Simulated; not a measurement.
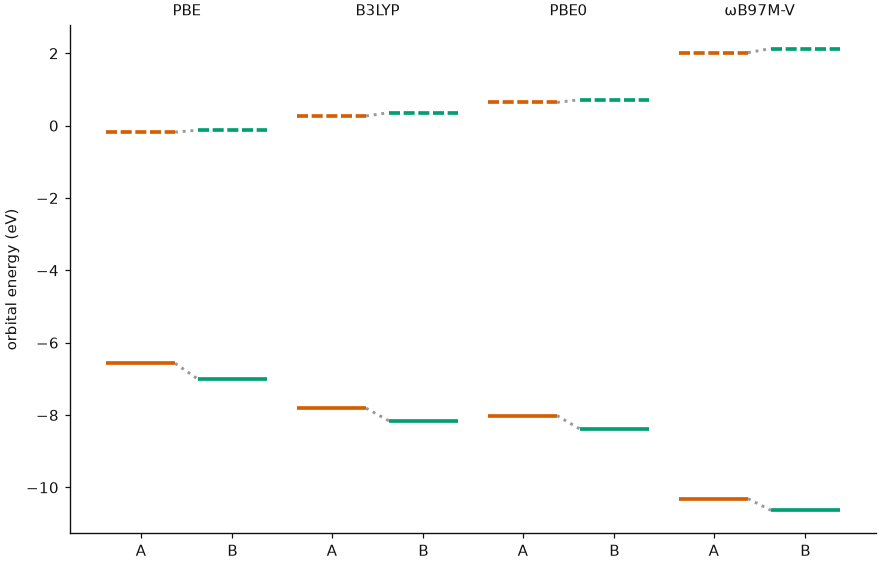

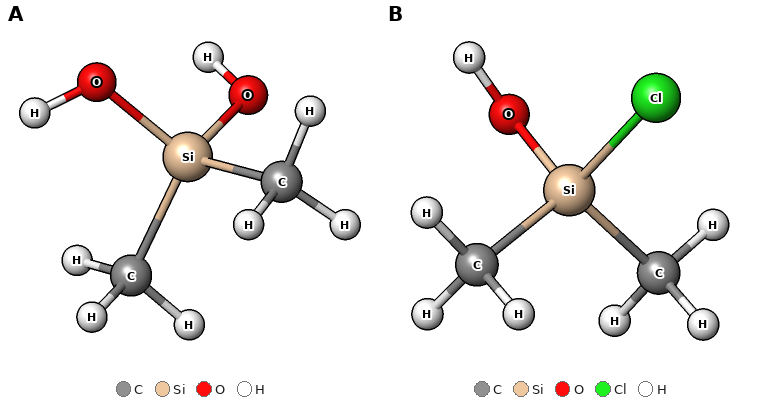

One change: A, C₂H₈O₂Si (SMILES C[Si](C)(O)O), becomes B, C₂H₇ClOSi (SMILES C[Si](C)(O)Cl). OH on Si is replaced by Cl. HOMO (solid) and LUMO (dashed) computed in def2-TZVPP at PBE0-D4/def2-TZVP geometries, both minima by their frequencies, gas phase. Empty levels above zero depend strongly on the basis.

> What does the change do to HOMO and LUMO?

PBE: the HOMO falls by 0.44 eV, the LUMO rises by 0.06 eV, and the separation goes from 6.39 to 6.88 eV. B3LYP: the HOMO falls by 0.35 eV, the LUMO rises by 0.09 eV, and the separation goes from 8.08 to 8.52 eV. PBE0: the HOMO falls by 0.37 eV, the LUMO rises by 0.08 eV, and the separation goes from 8.66 to 9.10 eV. ωB97M-V: the HOMO falls by 0.32 eV, the LUMO rises by 0.11 eV, and the separation goes from 12.33 to 12.77 eV.

> Do the functionals agree on the effect?

They agree on the direction for both levels; the HOMO shift lies between −0.44 and −0.32 eV and the LUMO shift between 0.06 and 0.11 eV, while the separations themselves differ by up to 5.9 eV between functionals.
